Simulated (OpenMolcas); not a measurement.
# CCSD(T)/def2-SVP run of HNCO (isocyanic acid)

What is the vertical ionisation energy of HNCO (isocyanic acid) at CCSD(T)/def2-SVP? 

Program for the calculation: OpenMolcas 26.06.

1 further run of the same task is left out (set aside as unsound or not needed).

**1. Starting point**

HNCO has 4 atoms, charge 0, and is taken as a singlet. SMILES: `N=C=O`. Geometry: relaxed at PBE0-D4/def2-TZVP.

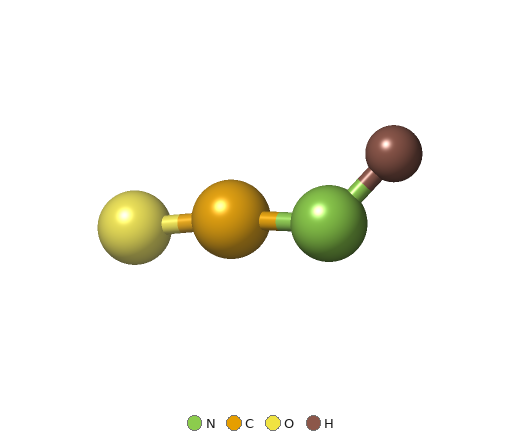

The structure, seen from a chosen angle (nitrogen green, carbon amber, oxygen yellow, hydrogen brown).

**2. The energy at CCSD(T)/def2-SVP**

Input file job.inp:

```
* CHNO CCSD(T)
>>> EXPORT MOLCAS_PRINT=2

&GATEWAY
  BASLIB
  $CurrDir
  COORD
  4
  bohr
  N      0.95431169    -0.73850497    -0.79859826
  C     -0.87362039     0.30386796     0.08768329
  O     -2.76240165     1.21925130     0.72452100
  H      2.68152137    -0.78461429    -0.01360603
  BASIS
  def2-SVP
  GROUP
  NoSym

&SEWARD

&SCF
  PRORBITALS
  0

&RASSCF
  FILEORB
  $Project.ScfOrb
  SPIN
  1
  NACTEL
  0 0 0
  INACTIVE
  11
  RAS2
  0
  OUTORBITALS
  Canonical
  ORBLISTING
  Nothing

&MOTRA
  JOBIPH
  FROZEN
  3

&CCSDT
  CCT
  TRIPLES
  2
  ITERATIONS
  50
  EXTRAPOLATION
  5 4
```

The basis set def2-SVP is read from a file made from the Basis Set Exchange's data (not shown).

The run is started by

```
$ export MOLCAS_MEM=1860
$ pymolcas job.inp > job.log
```

Log, shortened:

```text
--- Start Module: gateway ---
[...]
--- Stop Module: gateway /rc=_RC_ALL_IS_WELL_ ---
[...]
      Basis functions           47
[...]
       Convergence after  13 Iterations
[...]
::    Total SCF energy                               -167.6324296636
[...]
      Total spin, S                                     0.0000000000
[...]
      Number of active orbitals                  0
[...]
      Spin quantum number                      0.0
[...]
      Active orbitals                            0
[...]
      Number of CSFs                             1
[...]
      Number of root(s) required                 1
[...]
      Convergence after  4 iterations
[...]
      Natural orbitals and occupation numbers for root  1
      ************************************************************************************************************************
      *                                                    Final results                                                     *
      ************************************************************************************************************************
[...]
::    RASSCF root number  1 Total energy:   -167.63242966
[...]
      Total electronic charge=   22.000000
      Total            charge=   -0.000000
[...]
      Dipole Moment (debye):
      Origin of the operator (angstrom)=   -0.4750    0.1479    0.0178
                   X=  2.2976E+00               Y= -1.9310E-01               Z=  8.1605E-01           Total=  2.4458E+00
      Quadrupole Moment (debye*angstrom):
[...]
--- Start Module: motra ---
[...]
      *** WARNING: Default frozen orbitals is overwritten by user input.
      *** Default values:   3
[...]
--- Stop Module: motra /rc=_RC_ALL_IS_WELL_ ---
--- Start Module: ccsdt ---
[...]
      Convergence after                    13  Iterations
      Total energy (diff) :    -168.10200216      -0.00000008
[...]
 METHOD                       : CCSD+T(CCSD)+<T3(1)WT1> = CCSD(T)
[...]
       CCSD     =      -168.1020021610116
[...]
--- Stop Module: ccsdt /rc=_RC_ALL_IS_WELL_ ---
[...]
```

It took 5.4 s on 1 thread of Arm Neoverse V1, shared host; peak memory 0.38 GiB.

**3. The doublet cation**

Input file job.input:

```
&GATEWAY
 BASLIB=$CurrDir
 COORD
 4
 bohr
 N      0.95431169    -0.73850497    -0.79859826
 C     -0.87362039     0.30386796     0.08768329
 O     -2.76240165     1.21925130     0.72452100
 H      2.68152137    -0.78461429    -0.01360603
 BASIS=def2-SVP
 GROUP=NoSym

&SEWARD

&SCF
 UHF
 CHARGE=1
 SPIN=2
 PRORBITALS=0

&RASSCF
 FILEORB=$Project.UnaOrb
 SPIN=2
 NACTEL=1 0 0
 INACTIVE=10
 RAS2=1
 OUTORBITALS=Canonical
 ORBLISTING=Nothing

&MOTRA
 JOBIPH
 FROZEN=3

&CCSDT
 CCT
 TRIPLES=3
 ITERATIONS=50
 EXTRAPOLATION=5 4
```

The basis set def2-SVP is read from a file made from the Basis Set Exchange's data (not shown).

The run is started by

```
$ export MOLCAS_MEM=1860
$ pymolcas job.input > job.log
```

Log, shortened:

```text
--- Start Module: gateway ---
[...]
--- Stop Module: gateway /rc=_RC_ALL_IS_WELL_ ---
[...]
      Basis functions           47
[...]
       Convergence after  20 Iterations
[...]
::    Total SCF energy                               -167.2515205995
[...]
      Total spin, S                                     0.5803791466
[...]
      Number of active orbitals                  1
[...]
      Spin quantum number                      0.5
[...]
      Active orbitals                            1
[...]
      Number of CSFs                             1
[...]
      Number of root(s) required                 1
[...]
      Convergence after 16 iterations
[...]
      printout of CI-coefficients larger than  0.05 for root  1
      energy=    -167.230761
      conf/sym  1     Coeff  Weight
             1  u   1.00000 1.00000
      Natural orbitals and occupation numbers for root  1
      sym 1:   1.000000
      ************************************************************************************************************************
      *                                                    Final results                                                     *
[...]
::    RASSCF root number  1 Total energy:   -167.23076117
[...]
      Total electronic charge=   21.000000
      Total            charge=    1.000000
[...]
      Dipole Moment (debye):
      Origin of the operator (angstrom)=   -0.4750    0.1479    0.0178
                   X=  3.9457E+00               Y= -9.5838E-01               Z=  3.1837E-01           Total=  4.0729E+00
      Center of Charge (angstrom)
[...]
--- Start Module: motra ---
[...]
      *** WARNING: Default frozen orbitals is overwritten by user input.
      *** Default values:   3
[...]
--- Stop Module: motra /rc=_RC_ALL_IS_WELL_ ---
--- Start Module: ccsdt ---
[...]
      Convergence after                    19  Iterations
      Total energy (diff) :    -167.68764312      -0.00000008
[...]
 METHOD                       : CCSD+T(CCSD)+<T3(1)WT1>+<T3(1)UT2> = CCSD(T)
[...]
       CCSD     =      -167.6876431193753
[...]
--- Stop Module: ccsdt /rc=_RC_ALL_IS_WELL_ ---
[...]
```

Run time: 6.9 s. Hardware: 1 thread of Arm Neoverse V1, shared host; peak memory 0.38 GiB.

**4. Summary of results**

At CCSD(T)/def2-SVP, 3 core orbitals frozen:

| quantity | value |
| --- | --- |
| singlet HNCO: total energy | -168.12064 Eh |
| singlet HNCO: dipole moment (mean-field density) | 2.45 D |
| singlet HNCO: HOMO energy (Hartree–Fock orbitals) | -12.27 eV |
| singlet HNCO: LUMO energy (Hartree–Fock orbitals) | 4.37 eV |
| singlet HNCO: HOMO–LUMO gap (Hartree–Fock orbitals) | 16.64 eV |
| singlet HNCO: correlation energy (3 core orbitals frozen) | -488.2 mEh |
| singlet HNCO: (T) correction | -18.63 mEh |
| doublet cation: total energy | -167.70616 Eh |
| doublet cation: (T) correction | -18.51 mEh |
| vertical ionisation energy (to the doublet cation) | 11.279 eV |

What this shows: Removing an electron at fixed nuclei costs 11.28 eV (1088 kJ/mol). The triples (singlet HNCO) make up 3.8 % of the correlation energy.
